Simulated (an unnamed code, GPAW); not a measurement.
# butane-1,4-diamine between two Ir chains: relaxation, then transmission at several levels

How well does butane-1,4-diamine between two Ir chains conduct once its atoms have relaxed, and how much do cheaper levels lose?

Method: unnamed-code plane waves; relaxation of the junction with the lead ends held; PAW set soft_1, in the first sound run; inputs show where later runs differ, in GPAW 26.7.0 and the unnamed code.

### 1. The structure

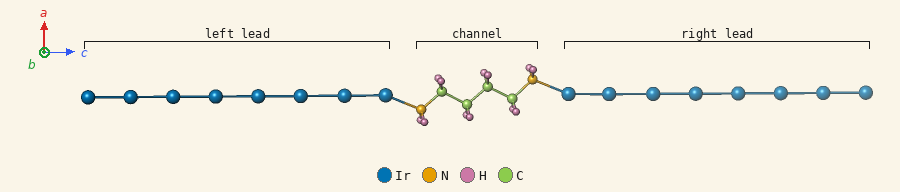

The cell as given, from the side, with the c axis across the page (iridium blue, nitrogen orange, hydrogen pink, carbon green).

The cell holds 34 atoms: 16 Ir, 2 N, 12 H and 4 C. Its edges and angles: a = 9.257 Å, b = 9.000 Å, c = 44.365 Å, α = 90.0°, β = 90.0°, γ = 90.0°. Regions: left lead, 8 atoms (8 Ir); channel, 18 atoms (2 N, 12 H and 4 C); right lead, 8 atoms (8 Ir). Vacuum lies along a and b. The structure is stacked along c, and the current runs across the ab planes.

### 2. Relaxation

Transmission follows bond lengths closely, so the atoms between the held lead ends are relaxed first, from a slightly shaken start that lets symmetry break.

Input file input.yaml:

```yaml
crystal:
  lattice:
    - [9.2571425044, 0.0, 0.0]
    - [0.0, 9.0, 0.0]
    - [0.0, 0.0, 44.3654945588]
  atoms:
    - { symbol: Ir, position: [0.5, 0.5, 0.0259210454] }
    - { symbol: Ir, position: [0.5, 0.5, 0.0777631363] }
    - { symbol: Ir, position: [0.5, 0.5, 0.1296052272] }
    - { symbol: Ir, position: [0.5, 0.5, 0.181447318] }
    - { symbol: Ir, position: [0.5, 0.5, 0.2332894089] }
    - { symbol: Ir, position: [0.5, 0.5, 0.2851314997] }
    - { symbol: Ir, position: [0.4998706145, 0.4958075443, 0.3387141481] }
    - { symbol: Ir, position: [0.5015613824, 0.5021451554, 0.3886750812] }
    - { symbol: "N", position: [0.4170529903, 0.5011235415, 0.4320180514] }
    - { symbol: H, position: [0.3491056296, 0.5924671216, 0.4340150545] }
    - { symbol: H, position: [0.3506972868, 0.4071864685, 0.4330890901] }
    - { symbol: H, position: [0.5873717834, 0.5989613029, 0.4541252981] }
    - { symbol: H, position: [0.5934617136, 0.3990057344, 0.4548535746] }
    - { symbol: C, position: [0.5213563565, 0.4981057967, 0.4572003418] }
    - { symbol: C, position: [0.4457757982, 0.5026369854, 0.4878073153] }
    - { symbol: H, position: [0.3770594438, 0.5964645875, 0.4890782044] }
    - { symbol: H, position: [0.3787114091, 0.3998396659, 0.4893217039] }
    - { symbol: H, position: [0.6239091486, 0.4003112261, 0.5106674902] }
    - { symbol: H, position: [0.6210396322, 0.5972055568, 0.5113036403] }
    - { symbol: C, position: [0.5483057658, 0.4986695111, 0.51307067] }
    - { symbol: C, position: [0.4774421163, 0.5024604732, 0.5429577638] }
    - { symbol: H, position: [0.4116281688, 0.4046028714, 0.5458904468] }
    - { symbol: H, position: [0.4069272577, 0.603826057, 0.5454580041] }
    - { symbol: H, position: [0.6504999307, 0.4062903362, 0.5658279461] }
    - { symbol: H, position: [0.6500969135, 0.5857500968, 0.566599103] }
    - { symbol: "N", position: [0.5886737044, 0.4952365213, 0.5679022017] }
    - { symbol: Ir, position: [0.5026343147, 0.4987429573, 0.6117158012] }
    - { symbol: Ir, position: [0.5004520533, 0.4943402626, 0.6612679654] }
    - { symbol: Ir, position: [0.5, 0.5, 0.7148685003] }
    - { symbol: Ir, position: [0.5, 0.5, 0.7667105911] }
    - { symbol: Ir, position: [0.5, 0.5, 0.818552682] }
    - { symbol: Ir, position: [0.5, 0.5, 0.8703947728] }
    - { symbol: Ir, position: [0.5, 0.5, 0.9222368637] }
    - { symbol: Ir, position: [0.5, 0.5, 0.9740789546] }
kpoints:
  mp_grid: { grid: [1, 1, 2] }
hamiltonian:
  xc: pbe
  pseudopotentials: { kind: paw, paw: { folder: soft_1 } }
scf:
  occupations: { method: fermi_dirac, width: 0.1 }
relax:
  f_tol: 0.03
  max_steps: 80
  constraints: [{ sites: [0, 1, 2, 3, 4, 5, 28, 29, 30, 31, 32, 33] }]
```

Started as:

```console
$ dft run input.yaml --threads 4 --pin off --max-ram 8192MiB --backend cpu --events-out ev --progress --plain --runs-dir out
```

Numbers of over 12 decimals in the logs are rounded to 6 here.

The program printed:

```text
Engine: dft, aarch64-unknown-linux-gnu
Pseudopotentials: kind: paw
Pseudopotential: Ir, paw, valence charge 17, recommended cutoff 420 eV (normal), soft_1/Ir.paw
Pseudopotential: N, paw, valence charge 5, recommended cutoff 420 eV (normal), soft_1/N.paw
Pseudopotential: H, paw, valence charge 1, recommended cutoff 420 eV (normal), soft_1/H.paw
Pseudopotential: C, paw, valence charge 4, recommended cutoff 420 eV (normal), soft_1/C.paw
Functional definition: PBE
  parameter kappa = 0.804
  parameter beta = 0.066725
  exchange = pbe_x(kappa = kappa, mu = beta*pi^2/3)
  correlation = pbe_c(beta = beta)
Crystal: 34 atoms, lattice volume = 3696.279 Å³
Basis set: ecut = 420 eV, 72273 PW (Γ), exchange–correlation on 128×128×600 points (8 copies of the dense FFT grid, shifted against one another)
Bands: 189, of which v1, the nominal top of the filled ones, is band 155 counted from 1 (154 counted from 0)
Symmetry: 1 space group operations
Space group: P1 (ITA 1), of the structure as read, at distance tolerance 1.5e-4 Å
k-points: 2
Non-local potential: Ir, projectors of the file, l = 0: 3, l = 1: 2, l = 2: 2, l = 3: 1
Non-local potential: N, projectors of the file, l = 0: 2, l = 1: 2, l = 2: 1
Non-local potential: H, projectors of the file, l = 0: 2, l = 1: 1
Non-local potential: C, projectors of the file, l = 0: 2, l = 1: 2, l = 2: 1
PAW form: soft (Blöchl's): semilocal exchange-correlation on the pseudo side does not see the compensation charge
PAW one-centre angular grid: Ir, 590 points (default); XC on 64 Gauss nodes
PAW one-centre angular grid: N, 110 points (default); XC on 64 Gauss nodes
PAW one-centre angular grid: H, 110 points (default); XC on 64 Gauss nodes
PAW one-centre angular grid: C, 110 points (default); XC on 64 Gauss nodes
Initial density: superposition of atomic densities (neutral atoms: chi_scale 0, normalization atom)
Initial wavefunctions: pseudopotential atomic-orbital guess
Functional: x = pbe(κ = 0.804, μ = 0.219515), c = pbe(β = 0.066725)
SCF iter   1: F=—  HF=-192905.856975 eV  |F-HF|=—  |Δ(HF+E_count)|=         —  Δρ=3.28e-2  dr2=5.02e1  ethr=3.10e-3  ⟨swp⟩=6.0  Hψ=1463  notcnv=0  defer=14
preconditioner: auto → LDOS  [metal: Δε(μ)=0.143 eV  Ē_g=5.667 eV  σ=0.100 eV  W_gap=0.32  n_scr=372 (ndim 8)  ℏωp=8.1 eV  f_vac=0.740  D(μ)=40.45/eV (n_scr^D=162)  β→1.0]
SCF iter   2: F=—  HF=-192902.190655 eV  |F-HF|=—  |Δ(HF+E_count)|=    3.67e0  Δρ=2.80e-2  dr2=4.17e1  ethr=3.10e-3  ⟨swp⟩=7.0  Hψ=1582  notcnv=0  defer=14
SCF iter   3: F=—  HF=-192893.058228 eV  |F-HF|=—  |Δ(HF+E_count)|=    9.13e0  Δρ=4.59e-3  dr2=2.03e0  ethr=3.10e-3  ⟨swp⟩=8.0  Hψ=1647  notcnv=0  defer=2
SCF iter   4: F=—  HF=-192892.778775 eV  |F-HF|=—  |Δ(HF+E_count)|=   2.79e-1  Δρ=1.96e-3  dr2=1.99e-1  ethr=6.56e-4  ⟨swp⟩=3.5  Hψ=681  notcnv=0  defer=12
SCF iter   5: F=—  HF=-192892.751603 eV  |F-HF|=—  |Δ(HF+E_count)|=   2.72e-2  Δρ=8.72e-4  dr2=6.35e-2  ethr=6.41e-5  ⟨swp⟩=2.5  Hψ=677  notcnv=0  defer=12
SCF iter   6: F=—  HF=-192892.749362 eV  |F-HF|=—  |Δ(HF+E_count)|=   2.24e-3  Δρ=3.99e-4  dr2=1.31e-2  ethr=2.05e-5  ⟨swp⟩=2.5  Hψ=503  notcnv=0  defer=12
SCF iter   7: F=—  HF=-192892.749949 eV  |F-HF|=—  |Δ(HF+E_count)|=   5.87e-4  Δρ=2.06e-4  dr2=2.76e-3  ethr=4.22e-6  ⟨swp⟩=3.5  Hψ=630  notcnv=0  defer=5
SCF iter   8: F=—  HF=-192892.749785 eV  |F-HF|=—  |Δ(HF+E_count)|=   1.64e-4  Δρ=8.11e-5  dr2=7.09e-4  ethr=8.90e-7  ⟨swp⟩=2.0  Hψ=412  notcnv=0  defer=5
SCF iter   9: F=—  HF=-192892.749796 eV  |F-HF|=—  |Δ(HF+E_count)|=   1.08e-5  Δρ=5.44e-5  dr2=2.53e-4  ethr=2.29e-7  ⟨swp⟩=1.0  Hψ=373  notcnv=0  defer=5
SCF iter  10: F=—  HF=-192892.749780 eV  |F-HF|=—  |Δ(HF+E_count)|=   1.60e-5  Δρ=2.30e-5  dr2=5.63e-5  ethr=8.15e-8  ⟨swp⟩=2.0  Hψ=410  notcnv=0  defer=5
SCF iter  11: F=-192892.749775 eV  HF=-192892.749783 eV  |F-HF|=8.34e-6  |Δ(HF+E_count)|=   3.23e-6  Δρ=1.23e-5  dr2=1.29e-5  ethr=7.26e-9  ⟨swp⟩=4.0  Hψ=1037  notcnv=0
SCF 1 converged in 11 iterations: F = -192892.749775 eV  dr2 = 1.29e-5
  greatest PAW one-centre occupation: 1.000 electrons in one spin orbital (limit 2), on the Ir atom at site 6 (counted from 0), in its partial waves of l = 0
relax step   1: F+E_penalty+E_count = -192892.74977512 eV  Δ(F+E_penalty+E_count) = +0.000e0 eV  max|allowed force component| = 2.920e0 eV/Å  Δτ_max = 0.0000 Å  (11 SCF iters, dr2 threshold 2.25e-5 eV, accepted)
Initial density: handed on by an earlier stage of this run
Initial wavefunctions: those handed on with the density
iter 1 solved again at ethr=4.14e-4 eV; its pass at ethr=3.10e-3 eV (dr2=1.28e0 eV) is discarded
SCF iter   1: F=—  HF=-192893.704258 eV  |F-HF|=—  |Δ(HF+E_count)|=         —  Δρ=7.68e-3  dr2=1.31e0  ethr=4.14e-4  ⟨swp⟩=1.0  Hψ=1697  notcnv=0  defer=5
preconditioner: auto → LDOS  [metal: Δε(μ)=0.043 eV  Ē_g=5.013 eV  σ=0.100 eV  W_gap=0.11  n_scr=372 (ndim 8)  ℏωp=8.1 eV  f_vac=0.763  D(μ)=54.68/eV (n_scr^D=298)  β→1.0]
SCF iter   2: F=—  HF=-192893.659671 eV  |F-HF|=—  |Δ(HF+E_count)|=   4.46e-2  Δρ=3.23e-3  dr2=6.61e-1  ethr=4.14e-4  ⟨swp⟩=2.0  Hψ=746  notcnv=0  defer=5
SCF iter   3: F=—  HF=-192893.538797 eV  |F-HF|=—  |Δ(HF+E_count)|=   1.21e-1  Δρ=1.27e-3  dr2=1.37e-1  ethr=2.13e-4  ⟨swp⟩=2.0  Hψ=777  notcnv=0  defer=5
SCF iter   4: F=—  HF=-192893.517646 eV  |F-HF|=—  |Δ(HF+E_count)|=   2.12e-2  Δρ=5.56e-4  dr2=2.91e-2  ethr=4.41e-5  ⟨swp⟩=2.0  Hψ=503  notcnv=0  defer=5
SCF iter   5: F=—  HF=-192893.517237 eV  |F-HF|=—  |Δ(HF+E_count)|=   4.08e-4  Δρ=3.52e-4  dr2=1.06e-2  ethr=9.39e-6  ⟨swp⟩=1.5  Hψ=374  notcnv=0  defer=5
SCF iter   6: F=—  HF=-192893.516548 eV  |F-HF|=—  |Δ(HF+E_count)|=   6.90e-4  Δρ=1.79e-4  dr2=2.38e-3  ethr=3.41e-6  ⟨swp⟩=2.0  Hψ=409  notcnv=0  defer=5
SCF iter   7: F=—  HF=-192893.516404 eV  |F-HF|=—  |Δ(HF+E_count)|=   1.44e-4  Δρ=7.61e-5  dr2=5.70e-4  ethr=7.68e-7  ⟨swp⟩=2.0  Hψ=429  notcnv=0  defer=5
SCF iter   8: F=-192893.516310 eV  HF=-192893.516388 eV  |F-HF|=7.82e-5  |Δ(HF+E_count)|=   1.60e-5  Δρ=2.70e-5  dr2=9.33e-5  ethr=3.23e-8  ⟨swp⟩=3.0  Hψ=1310  notcnv=0
SCF 2 converged in 8 iterations: F = -192893.516310 eV  dr2 = 9.33e-5
  greatest PAW one-centre occupation: 1.000 electrons in one spin orbital (limit 2), on the Ir atom at site 27 (counted from 0), in its partial waves of l = 0
relax step   2: F+E_penalty+E_count = -192893.51630981 eV  Δ(F+E_penalty+E_count) = -7.665e-1 eV  max|allowed force component| = 1.282e0 eV/Å  Δτ_max = 0.1887 Å  (8 SCF iters, dr2 threshold 1.00e-4 eV, accepted)
SCF iter   1: F=—  HF=-192893.961643 eV  |F-HF|=—  |Δ(HF+E_count)|=         —  Δρ=4.30e-3  dr2=3.78e-1  ethr=1.78e-3  ⟨swp⟩=4.0  Hψ=813  notcnv=0  defer=6
[...]
relax step  20: F+E_penalty+E_count = -192894.90324004 eV  Δ(F+E_penalty+E_count) = -2.456e-3 eV  max|allowed force component| = 1.076e-1 eV/Å  Δτ_max = 0.0960 Å  (11 SCF iters, accepted)
relax step  21: F+E_penalty+E_count = -192894.90532553 eV  Δ(F+E_penalty+E_count) = -2.085e-3 eV  max|allowed force component| = 6.818e-2 eV/Å  Δτ_max = 0.0397 Å  (7 SCF iters, dr2 threshold 1.16e-5 eV, accepted)
relax step  22: F+E_penalty+E_count = -192894.90754602 eV  Δ(F+E_penalty+E_count) = -2.220e-3 eV  max|allowed force component| = 3.499e-2 eV/Å  Δτ_max = 0.0738 Å  (8 SCF iters, dr2 threshold 1.87e-6 eV, accepted)
relax step  23: F+E_penalty+E_count = -192894.90821630 eV  Δ(F+E_penalty+E_count) = -6.703e-4 eV  max|allowed force component| = 4.352e-2 eV/Å  Δτ_max = 0.0712 Å  (10 SCF iters, accepted)
relax step  24: F+E_penalty+E_count = -192894.90852337 eV  Δ(F+E_penalty+E_count) = -3.071e-4 eV  max|allowed force component| = 3.319e-2 eV/Å  Δτ_max = 0.0357 Å  (10 SCF iters, accepted)
SCF iter   1: F=—  HF=-192894.909193 eV  |F-HF|=—  |Δ(HF+E_count)|=         —  Δρ=5.87e-4  dr2=6.77e-3  ethr=1.95e-5  ⟨swp⟩=3.0  Hψ=705  notcnv=0  defer=7
preconditioner: auto → LDOS  [metal: Δε(μ)=0.031 eV  Ē_g=4.917 eV  σ=0.100 eV  W_gap=0.08  n_scr=372 (ndim 8)  ℏωp=8.1 eV  f_vac=0.761  D(μ)=49.97/eV (n_scr^D=238)  β→1.0]
SCF iter   2: F=—  HF=-192894.908956 eV  |F-HF|=—  |Δ(HF+E_count)|=   2.37e-4  Δρ=2.04e-4  dr2=2.60e-3  ethr=2.18e-6  ⟨swp⟩=3.0  Hψ=736  notcnv=0  defer=7
SCF iter   3: F=—  HF=-192894.908300 eV  |F-HF|=—  |Δ(HF+E_count)|=   6.56e-4  Δρ=7.64e-5  dr2=3.31e-4  ethr=8.40e-7  ⟨swp⟩=3.0  Hψ=633  notcnv=0  defer=7
SCF iter   4: F=—  HF=-192894.908249 eV  |F-HF|=—  |Δ(HF+E_count)|=   5.06e-5  Δρ=2.65e-5  dr2=4.78e-5  ethr=1.07e-7  ⟨swp⟩=3.0  Hψ=529  notcnv=0  defer=7
SCF iter   5: F=—  HF=-192894.908660 eV  |F-HF|=—  |Δ(HF+E_count)|=   4.11e-4  Δρ=1.53e-5  dr2=1.89e-5  ethr=1.54e-8  ⟨swp⟩=2.0  Hψ=495  notcnv=0  defer=7
SCF iter   6: F=—  HF=-192894.908660 eV  |F-HF|=—  |Δ(HF+E_count)|=   3.50e-8  Δρ=8.11e-6  dr2=6.84e-6  ethr=6.09e-9  ⟨swp⟩=1.0  Hψ=371  notcnv=0  defer=7
SCF iter   7: F=—  HF=-192894.908660 eV  |F-HF|=—  |Δ(HF+E_count)|=   3.15e-8  Δρ=3.44e-6  dr2=8.03e-7  ethr=2.21e-9  ⟨swp⟩=1.0  Hψ=371  notcnv=0  defer=7
SCF iter   8: F=—  HF=-192894.908660 eV  |F-HF|=—  |Δ(HF+E_count)|=   1.48e-8  Δρ=1.29e-6  dr2=1.49e-7  ethr=2.59e-10  ⟨swp⟩=2.0  Hψ=548  notcnv=0  defer=7
SCF iter   9: F=-192894.908660 eV  HF=-192894.908660 eV  |F-HF|=1.71e-8  |Δ(HF+E_count)|=   1.50e-8  Δρ=5.19e-7  dr2=2.42e-8  ethr=3.23e-11  ⟨swp⟩=4.0  Hψ=1054  notcnv=0
SCF 25 converged in 9 iterations: F = -192894.908660 eV  dr2 = 2.42e-8
relax step  25: F+E_penalty+E_count = -192894.90866013 eV  Δ(F+E_penalty+E_count) = -1.368e-4 eV  max|allowed force component| = 2.643e-2 eV/Å  Δτ_max = 0.0162 Å  (9 SCF iters, accepted)
SCF converged after 9 iterations
Free energy (F): -192894.908660 eV
Harris-Foulkes:  -192894.908660 eV  (|F-HF|=1.71e-8)
Internal energy: -192893.316189 eV  (E = F + TS)
E sigma→0 (E₀):  -192894.112424 eV
Entropy (-TS):   -1.592471 eV (-46.837 meV/atom)
Fermi energy:    -2.869273 eV
--- Per-component energies (eV) ---
  E_band       = -9124.806557
  E_kinetic    = 9379.995183
  E_local      = -94461.146799  (includes V_loc(G=0)·N_el)
  E_nonlocal   = 3253.213031
  E_hartree    = 40915.926176
  E_xc         = -4029.275899
  E_vxc        = -4529.644479  (∫ρ·V_xc dr)
  E_paw        = -148923.309145  (= ΣΔE_a)
  E_vpaw       = -4599.066010  (= ΣTr[D̂ρ^β])
  E_aug_tail   = -0.005377  (compensation charges beyond the density's cutoff)
  E_ewald      = 971.286641
  E_smearing   = -1.592471  (= −TS)
  E_closure    = -0.000000  (closes the sum)
  Σ components = -192894.908660   (vs F -192894.908660, Δ=0.00e0)
--- Forces (eV/Å), atoms counted from 1 ---
  atom   1  Ir     0.03470538     0.02823576    -0.03938234
  atom   2  Ir    -0.04049918     0.02280332    -0.09519545
  atom   3  Ir     0.04551694    -0.02131195     0.01658293
  atom   4  Ir    -0.02801141     0.00586921     0.25170593
  atom   5  Ir    -0.17150494    -0.51411416    -0.20638995
  atom   6  Ir     0.21793464     0.49254796     0.47621094
  atom   7  Ir    -0.01168480    -0.02040251     0.00669578
  atom   8  Ir     0.00413378     0.01285325     0.00091962
  atom   9  N     -0.01370197    -0.00786464     0.01129909
  atom  10  H      0.01086422    -0.00757718    -0.00352731
  atom  11  H      0.00677087     0.01100495     0.00130973
  atom  12  H     -0.00296102    -0.00396172    -0.00044625
  atom  13  H     -0.00232318     0.00110586    -0.00001294
  atom  14  C     -0.00385407     0.00098996    -0.00527129
  atom  15  C      0.00210274    -0.00039424    -0.00214500
  atom  16  H      0.00087958    -0.00168631     0.00070243
  atom  17  H      0.00181548     0.00132767     0.00053134
  atom  18  H     -0.00198975     0.00159074    -0.00077325
  atom  19  H     -0.00087539    -0.00177508    -0.00071794
  atom  20  C     -0.00253790    -0.00062772     0.00293378
  atom  21  C      0.00168702     0.00015236     0.00372369
  atom  22  H      0.00315459     0.00239217    -0.00034785
  atom  23  H      0.00342891    -0.00451640     0.00023632
  atom  24  H     -0.00662759     0.01329774    -0.00314104
  atom  25  H     -0.01377272    -0.00898938     0.00331378
  atom  26  N      0.02118206    -0.01240426    -0.01188502
  atom  27  Ir    -0.01081808     0.02187204    -0.00147893
  atom  28  Ir     0.01486317    -0.02642668    -0.00137810
  atom  29  Ir    -0.20748295     0.49778046    -0.47737202
  atom  30  Ir     0.16061145    -0.51774973     0.20765898
  atom  31  Ir     0.02810757     0.00524217    -0.25233864
  atom  32  Ir    -0.04595468    -0.02017789    -0.01679984
  atom  33  Ir     0.04097771     0.02181152     0.09547876
  atom  34  Ir    -0.03411343     0.02910206     0.03930789
  max |Σ_I F_I| component: 2.31e-5 eV/Å
--- Relaxed structure (25 steps of the walk, 25 accepted, 0 SCFs on fresh bases) ---
  F+E_penalty+E_count = -192894.90866013 eV   max|allowed force component| = 2.643e-2 eV/Å
  atoms:
    - { symbol: Ir, position: [0.5, 0.5, 0.0259210454] }
    - { symbol: Ir, position: [0.5, 0.5, 0.0777631363] }
    - { symbol: Ir, position: [0.5, 0.5, 0.1296052272] }
    - { symbol: Ir, position: [0.5, 0.5, 0.181447318] }
    - { symbol: Ir, position: [0.5, 0.5, 0.2332894089] }
    - { symbol: Ir, position: [0.5, 0.5, 0.285131] }
    - { symbol: Ir, position: [0.451719, 0.360155, 0.327702] }
    - { symbol: Ir, position: [0.488844, 0.420105, 0.376615] }
    - { symbol: N, position: [0.437356, 0.391923, 0.427525] }
    - { symbol: H, position: [0.356151, 0.469239, 0.429118] }
    - { symbol: H, position: [0.386866, 0.290639, 0.426602] }
    - { symbol: H, position: [0.593772, 0.503772, 0.453619] }
    - { symbol: H, position: [0.609150, 0.308311, 0.453540] }
    - { symbol: C, position: [0.531468, 0.400186, 0.455186] }
    - { symbol: C, position: [0.449595, 0.394007, 0.485806] }
    - { symbol: H, position: [0.375927, 0.490105, 0.487075] }
    - { symbol: H, position: [0.380632, 0.294156, 0.486161] }
    - { symbol: H, position: [0.615278, 0.291512, 0.513849] }
    - { symbol: H, position: [0.624139, 0.487310, 0.512940] }
    - { symbol: C, position: [0.548449, 0.392888, 0.514205] }
    - { symbol: C, position: [0.466725, 0.400879, 0.544826] }
    - { symbol: H, position: [0.387082, 0.310788, 0.546465] }
    - { symbol: H, position: [0.406663, 0.505856, 0.546402] }
    - { symbol: H, position: [0.608849, 0.287943, 0.573407] }
    - { symbol: H, position: [0.643557, 0.465779, 0.570893] }
    - { symbol: N, position: [0.560632, 0.390403, 0.572484] }
    - { symbol: Ir, position: [0.509939, 0.419560, 0.623389] }
    - { symbol: Ir, position: [0.545495, 0.359027, 0.672317] }
    - { symbol: Ir, position: [0.5, 0.5, 0.7148685003] }
    - { symbol: Ir, position: [0.5, 0.5, 0.766711] }
    - { symbol: Ir, position: [0.5, 0.5, 0.818553] }
    - { symbol: Ir, position: [0.5, 0.5, 0.870395] }
    - { symbol: Ir, position: [0.5, 0.5, 0.922237] }
    - { symbol: Ir, position: [0.5, 0.5, 0.974079] }
```

The job ended after 11 min (4 threads of Arm Neoverse V1, shared host; peak memory 6.1 GiB; 43 min of CPU time).

[end of part 1 of 4]

[Logs are printed without paths, hosts, clocks, repeated set-up lines and the standing remarks that a program may print on its own settings, such as how far it seeks lower states.]

[Hosts, paths, dates, database ids (printed as entryN), source tags and the programs' standing remarks are cut or masked in the printed files.]
